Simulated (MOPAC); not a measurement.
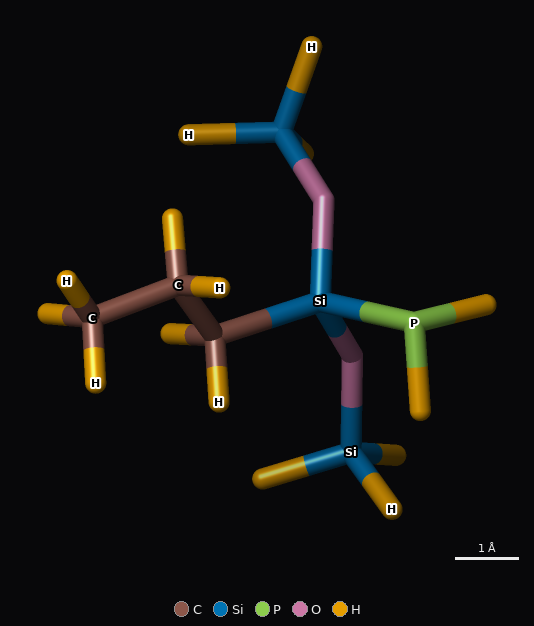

Fig. 1: The structure as given in the input (stick view, seen at a tilt).

**Excited-state calculation, with input and output: C₃H₁₅O₂PSi₃ (part 1 of 2)**

System: C₃H₁₅O₂PSi₃, SMILES CCC[Si](P)(O[SiH3])O[SiH3].
Method: PM6-D3, closed shell, dispersion D3, COSMO solvent thf (MOPAC 23.2.5).

The geometry: force field.

The program's output:
```
MOPAC v23.2.5
PM6-D3 CALCULATION RESULTS

 *  PM6-D3     - CORRECT DISPERSION USING D3 METHOD
 *  CIS        - C.I. USES 1 ELECTRON EXCITATIONS ONLY
 *  SINGLET    - SPIN STATE DEFINED AS A SINGLET
 *  C.I.=(N,M) - 6 DOUBLY FILLED LEVELS USED IN A C.I. INVOLVING 10 M.O.'S
 *  ROOT       - IN A C.I. CALCULATION, ROOT "3" TO BE OPTIMIZED.
 *  EPS=7.43   - USE COSMO IMPLICIT SOLVATION MODEL
 *  N**2=1.974 - USED IN COSMO-CI
 *  1SCF       - DO 1 SCF AND THEN STOP
 *  THREADS=1  - MULTI-THREADING NOT USED
 *  AUX        - OUTPUT AUXILIARY INFORMATION
 *  MECI       - M.E.C.I. WORKING TO BE PRINTED
CIS 1SCF N**2=1.974 SINGLET MECI EPS=7.43 C.I.=(10,6) ROOT=3 PM6-D3 AUX(PRECISION=6) THREADS=1 SYMMETRY
 C3H15O2PSi3 charge 0

  ATOM    CHEMICAL      BOND LENGTH      BOND ANGLE     TWIST ANGLE
 NUMBER    SYMBOL       (ANGSTROMS)      (DEGREES)       (DEGREES)
   (I)                     NA:I           NB:NA:I       NC:NB:NA:I       NA    NB    NC
     1       C          0.00000000       0.0000000       0.0000000        0     0     0
     2       C          1.52158400  *    0.0000000       0.0000000        1     0     0
     3       C          1.53217700  *  111.3290000  *    0.0000000        2     1     0
     4      Si          1.88061200  *  116.1272100  *  178.8523600  *     3     2     1
     5       P          2.22841700  *  108.4051900  *   65.7040700  *     4     3     2
     6       O          1.65380000  *  112.8438700  *  -51.3112700  *     4     3     2
     7      Si          1.65240000  *  139.4502700  *  -64.2141300  *     6     4     3
     8       O          1.65362300  *  109.5415400  *   62.6285100  *     4     6     7
     9      Si          1.65290100  *  140.2627600  * -164.3897900  *     8     4     6
    10       H          1.09465100  *  110.9978800  *   60.2513600  *     1     2     3
    11       H          1.09464400  *  108.3536500  *  122.1295900  *     1    10     2
    12       H          1.09455800  *  108.0673400  * -116.8741900  *     1    11    10
    13       H          1.09635100  *  108.7980700  *   57.9941200  *     2     1    12
    14       H          1.09652000  *  106.8799800  *  117.3817600  *     2    13     1
    15       H          1.09696300  *  108.7818200  *  178.3888500  *     3     2    13
    16       H          1.09674100  *  106.3877200  *  117.4193100  *     3    15     2
    17       H          1.41344300  *   97.2100100  *  -46.4399300  *     5     4     8
    18       H          1.41361000  *   95.1236000  *  -97.4137100  *     5    17     4
    19       H          1.48371800  *  109.0785400  *   57.1781900  *     7     6     4
    20       H          1.48279000  *  109.0919400  *  120.1852500  *     7    19     6
    21       H          1.48273000  *  109.6643500  * -119.6650300  *     7    20    19
    22       H          1.48270600  *  109.3412600  *  -58.4027100  *     9     8     4
    23       H          1.48206600  *  109.9251300  *  120.5244900  *     9    22     8
    24       H          1.48281800  *  109.6978600  * -119.9399300  *     9    23    22

          CARTESIAN COORDINATES

    NO.       ATOM           X           Y           Z

     1         C          0.0000      0.0000      0.0000
     2         C          1.5216      0.0000      0.0000
     3         C          2.0789      1.4272      0.0000
     4        Si          3.9526      1.5847      0.0338
     5         P          4.7622      0.7626     -1.8726
     6         O          4.6497      0.6978      1.2432
     7        Si          4.6823      0.6331      2.8940
     8         O          4.4678      3.1530      0.1306
     9        Si          4.0775      4.6563     -0.4348
    10         H         -0.3923      0.5071     -0.8873
    11         H         -0.3924      0.5060      0.8879
    12         H         -0.3787     -1.0270     -0.0006
    13         H          1.8749     -0.5496     -0.8804
    14         H          1.8758     -0.5484      0.8810
    15         H          1.6860      1.9598      0.8748
    16         H          1.7020      1.9599     -0.8815
    17         H          4.4083      1.8524     -2.7002
    18         H          6.0984      1.1808     -1.6777
    19         H          3.2973      0.4693      3.4004
    20         H          5.2529      1.8883      3.4396
    21         H          5.5039     -0.5205      3.3326
    22         H          4.0998      4.6445     -1.9173
    23         H          5.0492      5.6514      0.0771
    24         H          2.7127      5.0073      0.0266

           Empirical Formula: C3 H15 O2 Si3 P  =    24 atoms

      MOLECULAR POINT GROUP   :   C1

 SINGLET STATE CALCULATION

      RHF CALCULATION, NO. OF DOUBLY OCCUPIED LEVELS = 28

 -------------------------------------------------------------------------------
 CIS 1SCF N**2=1.974 SINGLET MECI EPS=7.43 C.I.=(10,6) ROOT=3 PM6-D3 AUX(PRECISION=6) THREADS=1 SYMMETRY
 C3H15O2PSi3 charge 0

     1SCF WAS SPECIFIED, SO BFGS WAS NOT USED
     SCF FIELD WAS ACHIEVED

                              PM6-D3 CALCULATION

          FINAL HEAT OF FORMATION =       -203.45970 KCAL/MOL =    -851.27539 KJ/MOL
          VAN DER WAALS AREA      =        243.60 SQUARE ANGSTROMS

          DIELECTRIC ENERGY       =         -0.23619 EV
          COSMO AREA              =        243.60 SQUARE ANGSTROMS
          COSMO VOLUME            =        272.54 CUBIC ANGSTROMS

          IONIZATION POTENTIAL    =          9.506668 EV          STATE:   3 SINGLET A
          HOMO LUMO ENERGIES (EV) =         -9.507 -0.086
          NO. OF FILLED LEVELS    =         28
          MOLECULAR WEIGHT        =        198.3806         POINT GROUP:  C1

          MOLECULAR DIMENSIONS (Angstroms)

            Atom       Atom       Distance
            H    23    H    12     8.60631
            H    21    H    24     6.55987
            H    19    H    18     5.26881

          SCF CALCULATIONS        =          2

          WALL-CLOCK TIME         =      0.117 SECONDS
          COMPUTATION TIME        =      0.119 SECONDS

  ATOM    CHEMICAL      BOND LENGTH      BOND ANGLE     TWIST ANGLE
 NUMBER    SYMBOL       (ANGSTROMS)      (DEGREES)       (DEGREES)
   (I)                     NA:I           NB:NA:I       NC:NB:NA:I       NA    NB    NC
     1       C          0.00000000       0.0000000       0.0000000        0     0     0
     2       C          1.52158400  *    0.0000000       0.0000000        1     0     0
     3       C          1.53217700  *  111.3290000  *    0.0000000        2     1     0
     4      Si          1.88061200  *  116.1272100  *  178.8523600  *     3     2     1
     5       P          2.22841700  *  108.4051900  *   65.7040700  *     4     3     2
     6       O          1.65380000  *  112.8438700  *  -51.3112700  *     4     3     2
     7      Si          1.65240000  *  139.4502700  *  -64.2141300  *     6     4     3
     8       O          1.65362300  *  109.5415400  *   62.6285100  *     4     6     7
     9      Si          1.65290100  *  140.2627600  * -164.3897900  *     8     4     6
    10       H          1.09465100  *  110.9978800  *   60.2513600  *     1     2     3
    11       H          1.09464400  *  108.3536500  *  122.1295900  *     1    10     2
    12       H          1.09455800  *  108.0673400  * -116.8741900  *     1    11    10
    13       H          1.09635100  *  108.7980700  *   57.9941200  *     2     1    12
    14       H          1.09652000  *  106.8799800  *  117.3817600  *     2    13     1
    15       H          1.09696300  *  108.7818200  *  178.3888500  *     3     2    13
    16       H          1.09674100  *  106.3877200  *  117.4193100  *     3    15     2
    17       H          1.41344300  *   97.2100100  *  -46.4399300  *     5     4     8
    18       H          1.41361000  *   95.1236000  *  -97.4137100  *     5    17     4
    19       H          1.48371800  *  109.0785400  *   57.1781900  *     7     6     4
    20       H          1.48279000  *  109.0919400  *  120.1852500  *     7    19     6
    21       H          1.48273000  *  109.6643500  * -119.6650300  *     7    20    19
    22       H          1.48270600  *  109.3412600  *  -58.4027100  *     9     8     4
    23       H          1.48206600  *  109.9251300  *  120.5244900  *     9    22     8
    24       H          1.48281800  *  109.6978600  * -119.9399300  *     9    23    22

                             CARTESIAN COORDINATES

   1    C        0.000000000     0.000000000     0.000000000
   2    C        1.521584000     0.000000000     0.000000000
   3    C        2.078871640     1.427233984     0.000000000
   4   Si        3.952577487     1.584664185     0.033817522
   5    P        4.762237195     0.762620367    -1.872628765
   6    O        4.649676259     0.697756824     1.243157456
   7   Si        4.682305436     0.633139831     2.893971116
   8    O        4.467849476     3.152976531     0.130565597
   9   Si        4.077466725     4.656311730    -0.434824800
  10    H       -0.392250021     0.507091991    -0.887275856
  11    H       -0.392351983     0.505968005     0.887863608
  12    H       -0.378657722    -1.026973795    -0.000607491
  13    H        1.874865357    -0.549557854    -0.880433963
  14    H        1.875826119    -0.548444143     0.880952697
  15    H        1.685989645     1.959794681     0.874843223
  16    H        1.701986307     1.959903798    -0.881510712
  17    H        4.408339446     1.852436030    -2.700203124
  18    H        6.098412230     1.180847586    -1.677653120
  19    H        3.297339639     0.469289700     3.400372124
  20    H        5.252906281     1.888270238     3.439616166
  21    H        5.503946007    -0.520540666     3.332623982
  22    H        4.099847472     4.644491642    -1.917314756
  23    H        5.049187893     5.651425274     0.077060574
  24    H        2.712671172     5.007315007     0.026563345

           Empirical Formula: C3 H15 O2 Si3 P  =    24 atoms

      MOLECULAR POINT GROUP   :   C1

                  EIGENVALUES
 -29.84897 -29.75301 -28.24646 -23.94628 -21.98687 -20.50290 -19.78982 -19.05771
 -16.70184 -15.96394 -15.49828 -15.24264 -14.94568 -14.50500 -14.33153 -14.09888
 -13.85118 -13.47891 -13.08826 -12.31565 -11.93034 -11.43989 -11.21602 -11.17186
 -11.15525 -11.13413 -10.55750  -9.50667  -0.08602  -0.00500   0.26906   0.48189
   0.91803   0.94267   0.95659   0.97270   1.02950   1.23876   1.36874   1.43617
   2.11580   2.20374   2.52536   2.77004   3.07526   3.19083   3.64883   4.21860
   4.48399   4.60361   4.67329   4.69040   4.69771   4.73453   4.74069   5.05087
   5.10372   5.13187   5.27472   5.66155   6.00007   6.02407   6.35190   6.65643
   6.81659   6.96305 134.84681 135.25753 135.37850 135.41624 135.65240

              NET ATOMIC CHARGES AND DIPOLE CONTRIBUTIONS

  ATOM NO.   TYPE          CHARGE      No. of ELECS.   s-Pop       p-Pop       d-Pop
    1          C          -0.449089        4.4491     1.08224     3.36685
    2          C          -0.140976        4.1410     1.07126     3.06972
    3          C          -0.235338        4.2353     1.08333     3.15201
    4         Si           0.017163        3.9828     1.18253     1.56161     1.23869
    5          P           0.182319        4.8177     1.56326     3.24125     0.01317
    6          O          -0.518587        6.5186     1.62301     4.89558
    7         Si           0.236131        3.7639     1.16932     1.71041     0.88413
    8          O          -0.536922        6.5369     1.63596     4.90096
    9         Si           0.312560        3.6874     1.16518     1.67989     0.84237
   10          H           0.152802        0.8472     0.84720
   11          H           0.151957        0.8480     0.84804
   12          H           0.154261        0.8457     0.84574
   13          H           0.127831        0.8722     0.87217
   14          H           0.127404        0.8726     0.87260
   15          H           0.185701        0.8143     0.81430
   16          H           0.187971        0.8120     0.81203
   17          H           0.067219        0.9328     0.93278
   18          H           0.063744        0.9363     0.93626
   19          H          -0.012426        1.0124     1.01243
   20          H          -0.014374        1.0144     1.01437
   21          H          -0.009605        1.0096     1.00961
   22          H          -0.015164        1.0152     1.01516
   23          H          -0.015387        1.0154     1.01539
   24          H          -0.019196        1.0192     1.01920
 DIPOLE           X         Y         Z       TOTAL
 POINT-CHG.    -4.516    -0.543    -4.310     6.266
 HYBRID         0.401     0.699     0.331     0.871
 SUM           -4.115     0.156    -3.978     5.726

          ATOMIC ORBITAL ELECTRON POPULATIONS

     Atom    s        px        py        pz      x^2-y^2     xz        z^2       yz        xy
    1  C   1.08224   1.02175   1.16821   1.17689
    2  C   1.07126   0.93391   0.99744   1.13837
    3  C   1.08333   0.93525   1.06058   1.15617
    4 Si   1.18253   0.47831   0.63303   0.45027   0.33383   0.21167   0.21362   0.25262   0.22695
    5  P   1.56326   1.04594   1.23643   0.95888   0.00311   0.00191   0.00247   0.00383   0.00185
    6  O   1.62301   1.69121   1.68772   1.51665
    7 Si   1.16932   0.68581   0.69744   0.32716   0.13883   0.19234   0.17800   0.23080   0.14416
    8  O   1.63596   1.70345   1.49650   1.70101
    9 Si   1.16518   0.66147   0.37721   0.64120   0.16506   0.06796   0.27099   0.11822   0.22015
   10  H   0.84720
   11  H   0.84804
   12  H   0.84574
   13  H   0.87217
   14  H   0.87260
   15  H   0.81430
   16  H   0.81203
   17  H   0.93278
   18  H   0.93626
   19  H   1.01243
   20  H   1.01437
   21  H   1.00961
   22  H   1.01516
   23  H   1.01539
   24  H   1.01920

          MULTI-ELECTRON CONFIGURATION INTERACTION CALCULATION

          COMPONENT OF SPIN  =  0.0

           NO OF CONFIGURATIONS CONSIDERED = 49

 CONFIGURATIONS CONSIDERED IN C.I.
 M.O. NUMBER :        23  24  25  26  27  28  29  30  31  32
          ENERGY
```
